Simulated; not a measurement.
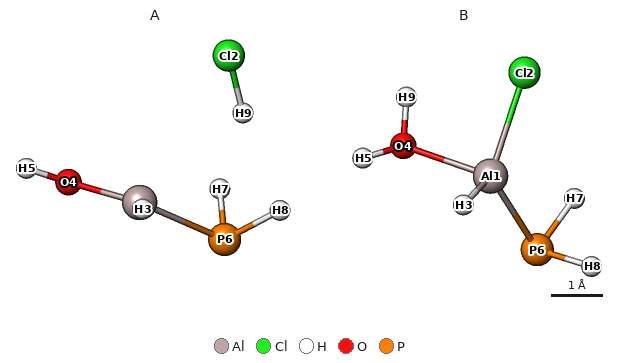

Two geometries of AlPH5OCl, drawn at one scale. One is the start of a relaxation, the other its converged end. The picture is a ball-and-stick view, seen at a tilt.

Level of theory: RKS PBE0/def2-SVP. Set-up: no spin polarisation; force threshold 0.03 eV/Å; at most 50 steps.

Which geometry has the lower energy?

Structure B is the relaxed one. The run was meant to prepare an end point of a later path (reaction) calculation, from a guessed geometry; whether the relaxed structure still is that end point isn't judged here. The energy falls by 135.4 kJ/mol in 41 accepted moves (46 points after the start). The largest force component goes from 0.92 to 0.013 eV/Å. The line search rejected the trial steps at points 4, 11, 14, 20, 23 of the run, counted from 0. H9 moves most after the best rigid fit: 2.92 Å. Largest moves by element: H 2.92 Å, Al 0.99 Å, O 0.89 Å, Cl 0.46 Å, P 0.29 Å. Near-neighbour distances that change, for instance: O4–H9 3.740 → 0.973 Å, Al1–Cl2 3.425 → 2.169 Å, Cl2–H9 1.337 → 2.555 Å, Al1–O4 1.702 → 2.010 Å. New bonds form, among them: Al1–Cl2 (3.42 → 2.17 Å), O4–H9 (3.74 → 0.97 Å). Bonds break, among them: Cl2–H9 (1.34 → 2.56 Å). Among the angles between lasting bonds that change: H3–Al1–O4 123.1° → 99.5°, Al1–O4–H5 127.0° → 116.7°, O4–Al1–P6 113.2° → 105.1°.

Timing: the PBE0/def2-SVP relaxation behind this (9 atoms in its input) needed 1.9 min (wall time) on 2 threads of Arm Neoverse V1, with a peak memory of 0.19 GiB. Command: `dft run input.yaml --threads 2 --pin off --max-ram 3072MiB --backend cpu --events-out ev --progress --plain --runs-dir out`. The host was shared with other jobs. The program was a development build.
